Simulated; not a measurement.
## Geometry relaxation, with input and output: SiC

SiC (2 atoms in the cell), computed with DFT PBE, scalar-relativistic, plane waves, PAW, no spin polarisation.

The structure was made by a generator, so it may or may not be a known phase.

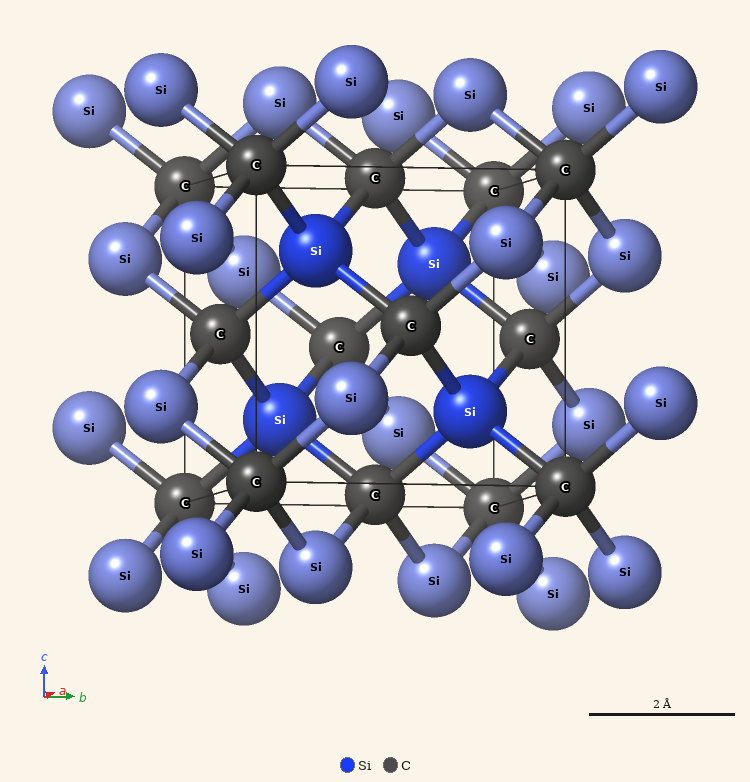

Fig. 1: The input geometry (ball-and-stick view of the cell 4 times as large as that of the calculation, set on its symmetry axes, seen at an oblique angle; neighbours outside the cell are drawn fainter). An atom can appear more than once, as a periodic image.

### Input file
```yaml
crystal:
  lattice:
    - [0.0, 2.1897595588, 2.1897595588]
    - [2.1897595588, 0.0, 2.1897595588]
    - [2.1897595588, 2.1897595588, 0.0]
  atoms:
    - { symbol: Si, position: [0.75, 0.75, 0.75] }
    - { symbol: C, position: [0.0, 0.0, 0.0] }
basis:
  ecutwfc: 420
kpoints:
  mp_grid: { grid: [12, 12, 12] }
hamiltonian:
  xc: pbe
scf:
  occupations: { method: fixed }
output:
  forces: true
  stress: true
  eigenvalues: true
relax:
  adjacent_minimum: "off"
  f_tol: 0.001
  max_steps: 60
  cell: { stress_tol: 0.01 }
```

Run on 1 thread of Arm Neoverse N1, 54 GiB of memory available, shared host.

Command:
```bash
dft run input.yaml --threads 1 --pin off --max-ram 2560MiB --backend cpu --events-out ev --progress --plain --runs-dir out
```

### Output
```
Engine: dft, aarch64-unknown-linux-gnu
Pseudopotentials: kind: paw
Pseudopotential: Si, paw, valence charge 4, recommended cutoff 420 eV (normal), Si.paw
Pseudopotential: C, paw, valence charge 4, recommended cutoff 420 eV (normal), C.paw
Functional definition: PBE
  parameter kappa = 0.804
  parameter beta = 0.06672455060314922
  exchange = pbe_x(kappa = kappa, mu = beta*pi^2/3)
  correlation = pbe_c(beta = beta)
Crystal: 2 atoms, lattice volume = 21.000 Å³
Basis set: ecut = 420 eV, 411 PW (Γ), exchange–correlation on 48×48×48 points (8 copies of the dense FFT grid, shifted against one another)
Bands: 8, of which v1, the nominal top of the filled ones, is band 4 counted from 1 (3 counted from 0)
Symmetry: 24 space group operations
Space group: F-43m (ITA 216), of the structure as read, at distance tolerance 2.8e-5 Å
k-points: 72 of 1728 (time reversal used)
Non-local potential: Si, projectors of the file, l = 0: 2, l = 1: 2, l = 2: 2
Non-local potential: C, projectors of the file, l = 0: 2, l = 1: 2, l = 2: 1
PAW form: soft (Blöchl's): semilocal exchange-correlation on the pseudo side does not see the compensation charge
PAW one-centre angular grid: Si, 110 points (default); XC on 64 Gauss nodes
PAW one-centre angular grid: C, 110 points (default); XC on 64 Gauss nodes
Initial density: superposition of atomic densities (neutral atoms: chi_scale 0, normalization atom), corrected by the library's trained network
Initial wavefunctions: pseudopotential atomic-orbital guess
Functional: x = pbe(κ = 0.804, μ = 0.2195149727645171), c = pbe(β = 0.06672455060314922)
SCF iter   1: F=—  HF=-887.160313 eV  |F-HF|=—  |Δ(HF+E_count)|=         —  Δρ=2.38e-3  dr2=1.27e-3  ethr=1.77e-3  ⟨swp⟩=4.8  Hψ=4060  notcnv=0  defer=117
preconditioner: auto → none  [insulator: Δε(μ)=1.348 eV  Ē_g=13.904 eV  n_scr=0 (ndim 8)  ℏωp=22.9 eV  f_vac=0.000  ε∞_Penn≈3.7]
SCF iter   2: F=—  HF=-887.160212 eV  |F-HF|=—  |Δ(HF+E_count)|=   1.00e-4  Δρ=8.80e-4  dr2=1.06e-4  ethr=1.58e-5  ⟨swp⟩=2.7  Hψ=1519  notcnv=0  defer=137
SCF iter   3: F=—  HF=-887.160217 eV  |F-HF|=—  |Δ(HF+E_count)|=   4.85e-6  Δρ=3.64e-4  dr2=7.38e-6  ethr=1.33e-6  ⟨swp⟩=2.7  Hψ=858  notcnv=0  defer=103
SCF iter   4: F=—  HF=-887.160246 eV  |F-HF|=—  |Δ(HF+E_count)|=   2.82e-5  Δρ=3.83e-5  dr2=2.55e-7  ethr=9.23e-8  ⟨swp⟩=2.1  Hψ=884  notcnv=0  defer=14
iter 5 did not close the SCF: its close was put off for the readings that it lacked (scf_convergence_deferred on its scf_iter line)
SCF iter   5: F=-887.160246 eV  HF=-887.160246 eV  |F-HF|=1.20e-9  |Δ(HF+E_count)|=   1.73e-7  Δρ=3.03e-6  dr2=1.25e-9  ethr=3.19e-9  ⟨swp⟩=2.1  Hψ=856  notcnv=0  defer=27
SCF iter   6: F=-887.160246 eV  HF=-887.160246 eV  |F-HF|=2.89e-11  |Δ(HF+E_count)|=   1.54e-9  Δρ=4.70e-7  dr2=3.60e-11  ethr=1.56e-11  ⟨swp⟩=3.5  Hψ=2908  notcnv=0
SCF 1 converged in 6 iterations: F = -887.160246 eV  dr2 = 3.60e-11
  greatest PAW one-centre occupation: 0.643 electrons in one spin orbital (limit 2), on the C atom at site 1 (counted from 0), in its partial waves of l = 0
relax step   1: F+E_penalty+E_count = -887.16024568 eV  Δ(F+E_penalty+E_count) = +0.000e0 eV  max|allowed force component| = 4.441e-16 eV/Å  Δτ_max = 0.0000 Å  P = +0.031 GPa  Ω = 21.000 Å³  (6 SCF iters, dr2 threshold 1.00e-7 eV, accepted)
Crystal: 2 atoms, lattice volume = 21.002 Å³
Initial density: handed on by an earlier stage of this run
Initial wavefunctions: those handed on with the density
iter 1 solved again at ethr=1.21e-9 eV; its pass at ethr=3.10e-3 eV (dr2=9.67e-8 eV) is discarded
SCF iter   1: F=—  HF=-887.160241 eV  |F-HF|=—  |Δ(HF+E_count)|=         —  Δρ=1.91e-5  dr2=9.53e-8  ethr=1.21e-9  ⟨swp⟩=1.0  Hψ=4030  notcnv=0
preconditioner: auto → none  [insulator: Δε(μ)=1.373 eV  Ē_g=13.911 eV  n_scr=0 (ndim 8)  ℏωp=22.9 eV  f_vac=0.000  ε∞_Penn≈3.7]
SCF iter   2: F=—  HF=-887.160243 eV  |F-HF|=—  |Δ(HF+E_count)|=   1.68e-6  Δρ=5.46e-6  dr2=5.45e-9  ethr=1.19e-9  ⟨swp⟩=2.3  Hψ=827  notcnv=0
SCF iter   3: F=-887.160243 eV  HF=-887.160243 eV  |F-HF|=4.70e-11  |Δ(HF+E_count)|=   1.56e-9  Δρ=1.63e-6  dr2=4.99e-10  ethr=3.03e-11  ⟨swp⟩=4.0  Hψ=1725  notcnv=0
SCF 2 converged in 3 iterations: F = -887.160243 eV  dr2 = 4.99e-10
relax step   2: F+E_penalty+E_count = -887.16024302 eV  Δ(F+E_penalty+E_count) = +2.657e-6 eV  max|allowed force component| = 9.483e-17 eV/Å  Δτ_max = 0.0000 Å  P = +0.015 GPa  Ω = 21.002 Å³  energy of the carried Pulay correction = -2.889e-6 eV  (3 SCF iters, dr2 threshold 2.43e-9 eV, accepted)
Crystal: 2 atoms, lattice volume = 21.003 Å³
iter 1 solved again at ethr=1.02e-9 eV; its pass at ethr=3.10e-3 eV (dr2=8.17e-8 eV) is discarded
SCF iter   1: F=—  HF=-887.160239 eV  |F-HF|=—  |Δ(HF+E_count)|=         —  Δρ=1.74e-5  dr2=8.05e-8  ethr=1.02e-9  ⟨swp⟩=1.0  Hψ=4030  notcnv=0
preconditioner: auto → none  [insulator: Δε(μ)=1.373 eV  Ē_g=13.910 eV  n_scr=0 (ndim 8)  ℏωp=22.9 eV  f_vac=0.000  ε∞_Penn≈3.7]
SCF iter   2: F=—  HF=-887.160241 eV  |F-HF|=—  |Δ(HF+E_count)|=   1.67e-6  Δρ=5.41e-6  dr2=5.06e-9  ethr=1.01e-9  ⟨swp⟩=2.3  Hψ=826  notcnv=0
SCF iter   3: F=—  HF=-887.160241 eV  |F-HF|=—  |Δ(HF+E_count)|=   1.37e-9  Δρ=1.82e-6  dr2=6.07e-10  ethr=6.62e-12  ⟨swp⟩=4.2  Hψ=1749  notcnv=0
SCF iter   4: F=-887.160241 eV  HF=-887.160241 eV  |F-HF|=5.23e-12  |Δ(HF+E_count)|=  1.02e-11  Δρ=2.19e-7  dr2=7.16e-12  ethr=6.62e-12  ⟨swp⟩=4.0  Hψ=1719  notcnv=0
SCF 3 converged in 4 iterations: F = -887.160241 eV  dr2 = 7.16e-12
relax step   3: F+E_penalty+E_count = -887.16024055 eV  Δ(F+E_penalty+E_count) = +2.467e-6 eV  max|allowed force component| = 1.110e-16 eV/Å  Δτ_max = 0.0000 Å  P = -0.000 GPa  Ω = 21.003 Å³  energy of the carried Pulay correction = -5.420e-6 eV  (4 SCF iters, dr2 threshold 5.29e-10 eV, accepted)
Initial wavefunctions: pseudopotential atomic-orbital guess (no wavefunctions were taken with the density)
iter 1 solved again at ethr=9.52e-8 eV; its pass at ethr=3.10e-3 eV (dr2=7.61e-6 eV) is discarded
SCF iter   1: F=—  HF=-887.160239 eV  |F-HF|=—  |Δ(HF+E_count)|=         —  Δρ=1.07e-6  dr2=1.64e-10  ethr=9.52e-8  ⟨swp⟩=2.8  Hψ=5671  notcnv=0  defer=138
eigensolver tolerance schedule: the retry pair's looser diagonalisation over-reported the residual by 46313.83 of it (diagonalisation noise at an unbounded share of the residual, at the tolerance the schedule requests for it); recorded, not acted on — ethr = c·dr2/N_el stays at c = 1.0e-1
SCF iter   2: F=—  HF=-887.160241 eV  |F-HF|=—  |Δ(HF+E_count)|=   1.35e-6  Δρ=8.44e-7  dr2=1.37e-10  ethr=2.05e-12  ⟨swp⟩=3.4  Hψ=1118  notcnv=0  defer=15
SCF iter   3: F=—  HF=-887.160241 eV  |F-HF|=—  |Δ(HF+E_count)|=  3.40e-11  Δρ=4.13e-7  dr2=2.69e-11  ethr=1.71e-12  ⟨swp⟩=1.5  Hψ=667  notcnv=0  defer=15
SCF iter   4: F=—  HF=-887.160241 eV  |F-HF|=—  |Δ(HF+E_count)|=  5.34e-12  Δρ=1.71e-7  dr2=3.85e-12  ethr=3.36e-13 (applied; sched 1.00e-12)  ⟨swp⟩=1.5  Hψ=676  notcnv=0  defer=15
SCF iter   5: F=-887.160241 eV  HF=-887.160241 eV  |F-HF|=5.68e-13  |Δ(HF+E_count)|=    0.00e0  Δρ=2.68e-8  dr2=8.00e-14  ethr=1.00e-12  ⟨swp⟩=4.9  Hψ=3324  notcnv=0
SCF 4 converged in 5 iterations: F = -887.160241 eV  dr2 = 8.00e-14
relax step   4: F+E_penalty+E_count = -887.16024055 eV  Δ(F+E_penalty+E_count) = -5.116e-12 eV  max|allowed force component| = 8.789e-17 eV/Å  Δτ_max = 0.0000 Å  P = +0.000 GPa  Ω = 21.003 Å³  stress off target by 2.15e-4 GPa  SCF on the basis re-selected at this cell (its energy is not comparable with the rows above)  (5 SCF iters)
```

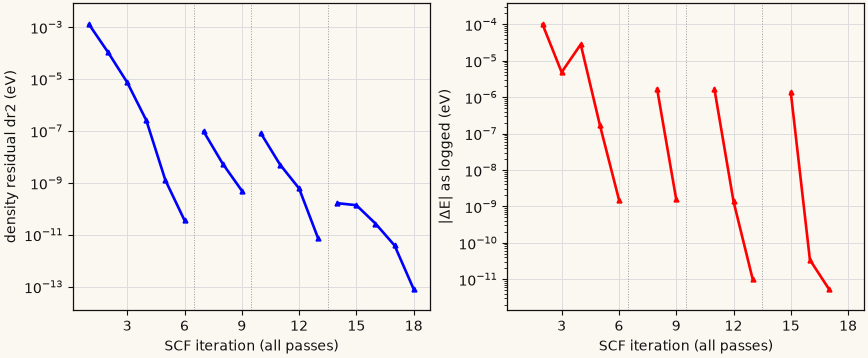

Fig. 2: Convergence of the self-consistent field: density residual dr2 and size of the energy change against the SCF iteration. The dotted lines part the SCF passes of the relaxation: geometry steps, rejected trials and re-solves on a re-selected basis. The passes take 6, 3, 4 and 5 iterations.

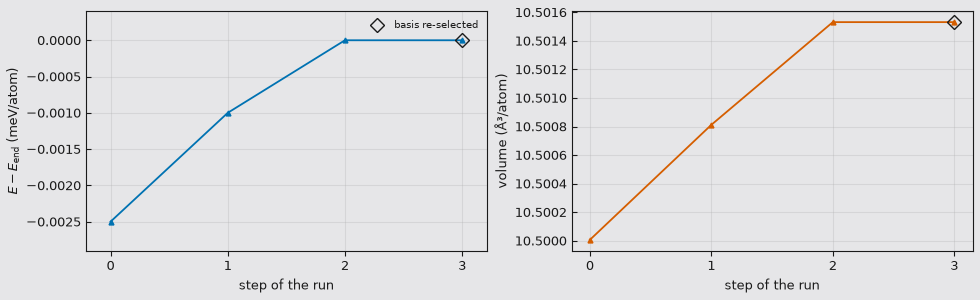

Fig. 3: Progress of the relaxation, step by step (the first geometry is step 0 here and step 1 in the log). After 2 geometry steps the energy has risen by next to nothing (0.0 meV per atom). All forces vanish by symmetry, so only the cell relaxes. The pressure goes from 0.03 to 0.00 GPa. The atoms keep their places (all moves are under 0.005 Å). The cell doesn't change. The space group stays F-43m (No. 216). A last SCF at the same geometry on a re-selected plane-wave basis shifts the energy by next to nothing (0.0 meV per atom).

```
basis re-selected at this cell: Δ(F+E_penalty+E_count) = -5.116e-12 eV, ΔP = +0.000 GPa vs the last step (what re-selecting the basis moved, of the pressure what is left beyond the Pulay correction that the steps carried, after the strain that the cell walked since its last selection, with what the two solves' SCF thresholds leave and, on support functions, any second-order correction that the steps lacked; it is no measure of the basis error at this ecutwfc). This SCF's stress stands 2.15e-4 GPa from its target on what of the cell is left free (relax.cell.stress_tol is 1.00e-2 GPa) and its largest allowed force component is 8.79e-17 eV/Å (relax.f_tol is 1.00e-3 eV/Å): within both
SCF converged after 5 iterations
Free energy (F): -887.160241 eV
Harris-Foulkes:  -887.160241 eV  (|F-HF|=5.68e-13)
Internal energy: -887.160241 eV  (E = F + TS)
E sigma→0 (E₀):  -887.160241 eV
Fermi energy:    9.292717 eV
--- Per-component energies (eV) ---
  E_band       = 27.507705
  E_kinetic    = 134.917281
  E_local      = -105.316074  (includes V_loc(G=0)·N_el)
  E_nonlocal   = 51.664126
  E_hartree    = 32.203335
  E_xc         = -105.237055
  E_vxc        = -109.023273  (∫ρ·V_xc dr)
  E_paw        = -612.021114  (= ΣΔE_a)
  E_vpaw       = -9.141036  (= ΣTr[D̂ρ^β])
  E_aug_tail   = 0.000011  (compensation charges beyond the density's cutoff)
  E_ewald      = -283.370752
  E_smearing   = -0.000000  (= −TS)
  E_closure    = -0.000000  (closes the sum)
  Σ components = -887.160241   (vs F -887.160241, Δ=0.00e0)
--- Forces (eV/Å), atoms counted from 1 ---
  atom   1  Si     0.00000000    -0.00000000    -0.00000000
  atom   2  C     -0.00000000     0.00000000     0.00000000
  max |Σ_I F_I| component: 9.25e-18 eV/Å
--- Stress (GPa, compression-positive) ---
        0.000215      -0.000000      -0.000000
       -0.000000       0.000215       0.000000
       -0.000000       0.000000       0.000215
  P = ⅓ Tr σ = 0.0002 GPa (0.002 kbar)
--- Band table (eV; the first three rows and the last of 72) ---
  k-point 0: bands = ["-5.9944", "9.2927", "9.2927", "9.2927", "15.3325", "16.4997", "16.4997", "16.4997"]
  k-point 1: bands = ["-5.8602", "8.5667", "9.1982", "9.1982", "15.5903", "16.6369", "16.6735", "16.6735"]
  k-point 2: bands = ["-5.4616", "6.9317", "8.9639", "8.9639", "15.4924", "17.0145", "17.0145", "17.4992"]
  k-point 71: bands = ["-0.8226", "2.2909", "4.3731", "4.6653", "14.4801", "18.5855", "18.6088", "18.9974"]
--- Relaxed structure (3 steps of the walk, 3 accepted, 1 SCFs on fresh bases) ---
  F+E_penalty+E_count = -887.16024055 eV   max|allowed force component| = 8.789e-17 eV/Å   (the final SCF, on the basis selected at the relaxed cell)
  cell:  # Å, volume = 21.0031 Å³
    - [-1.7833802115134567e-33, 2.1898655825326756, 2.1898655825326756]
    - [2.1898655825326756, 4.5858348296060266e-34, 2.1898655825326756]
    - [2.1898655825326756, 2.1898655825326756, 2.445778575789883e-33]
  atoms:
    - { symbol: Si, position: [0.75, 0.75, 0.75] }
    - { symbol: C, position: [2.2904078867256624e-34, -1.5574773629734506e-34, -3.7196224080424755e-34] }
```

### Trajectory as extended XYZ (Å, eV, eV/Å), 4 frames, from step=1 to step=4
```
2
Lattice="0.0000 2.1898 2.1898 2.1898 0.0000 2.1898 2.1898 2.1898 0.0000" Properties=species:S:1:pos:R:3:forces:R:3 step=1 energy=-887.16025 pressure_GPa=0.03
Si    3.2846    3.2846    3.2846    0.0000   0.0000   0.0000
C     0.0000    0.0000    0.0000    0.0000   0.0000   0.0000
2
Lattice="0.0000 2.1898 2.1898 2.1898 0.0000 2.1898 2.1898 2.1898 0.0000" Properties=species:S:1:pos:R:3:forces:R:3 step=2 energy=-887.16024 pressure_GPa=0.01
Si    3.2847    3.2847    3.2847    0.0000   0.0000   0.0000
C     0.0000    0.0000    0.0000    0.0000   0.0000   0.0000
2
Lattice="0.0000 2.1899 2.1899 2.1899 0.0000 2.1899 2.1899 2.1899 0.0000" Properties=species:S:1:pos:R:3:forces:R:3 step=3 energy=-887.16024 pressure_GPa=-0.00
Si    3.2848    3.2848    3.2848    0.0000   0.0000   0.0000
C     0.0000    0.0000    0.0000    0.0000   0.0000   0.0000
2
Lattice="0.0000 2.1899 2.1899 2.1899 0.0000 2.1899 2.1899 2.1899 0.0000" Properties=species:S:1:pos:R:3:forces:R:3 step=4 energy=-887.16024 pressure_GPa=0.00
Si    3.2848    3.2848    3.2848    0.0000   0.0000   0.0000
C     0.0000    0.0000    0.0000    0.0000   0.0000   0.0000
```

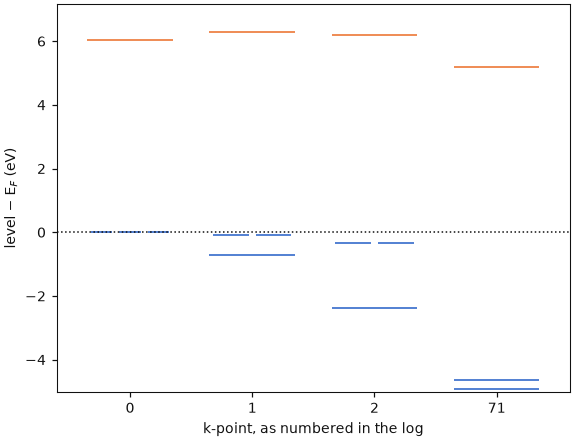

Fig. 4: Kohn–Sham levels near the Fermi level (dotted) at the few k-points that the log prints; levels within 0.02 eV of each other stand side by side. Among these points the highest filled and lowest empty levels are 5.19 eV apart; the gap on the full mesh, 1.37 eV, has an edge at a point that isn't printed.

### Results in brief

- outcome: converged
- space group (tolerance 0.01 Å): F-43m (216)
- electrons treated: 8
- free energy: −887.1602 eV
- Fermi energy: 9.293 eV
- gap on the k-point mesh: 1.37 eV
- pressure: 0.00 GPa
- final volume: 21.00 Å³
- largest force (length of the vector) at the end: under 0.001 eV/Å
- final cell: a = 3.097 Å, b = 3.097 Å, c = 3.097 Å, α = 60.00°, β = 60.00°, γ = 60.00°
- wall time: 13 s
- peak memory: 0.28 GiB
